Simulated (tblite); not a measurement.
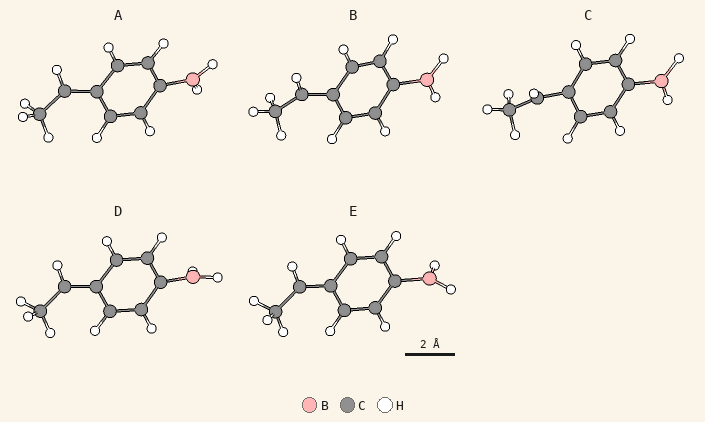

5 geometries from one relaxation of C8H10B (charge +1), in shuffled order. A ball-and-stick model, seen at a tilt.

All numbers below come from GFN2-xTB geometry optimisation, gas phase in tblite. 

> Put them in the order of the run, from the start to the converged end.

C, B, A, D, E. They are steps 0, 16, 40, 55, 113, at +92.9 kJ/mol, +33.1 kJ/mol, +18.7 kJ/mol, +6.65 kJ/mol relative to the last. The atom that moves furthest after the best rigid fit is an H atom (1.61 Å). Largest moves by element: H 1.61 Å, C 0.47 Å, B 0.22 Å. Some distances before and after: C–C 1.454 → 1.383 Å, C–C 1.514 → 1.452 Å, C–C 1.370 → 1.430 Å, C–C 1.375 → 1.414 Å. Among the angles between lasting bonds that change: H–C–H 113.7° → 103.8°, C–C–C 115.4° → 123.8°, C–C–H 106.9° → 114.9°. Among other motions, torsion angles change about B–C by about 85°, C–C by about 70°, C–C by about 50°. The energy falls by 92.9 kJ/mol in 113 geometry steps.
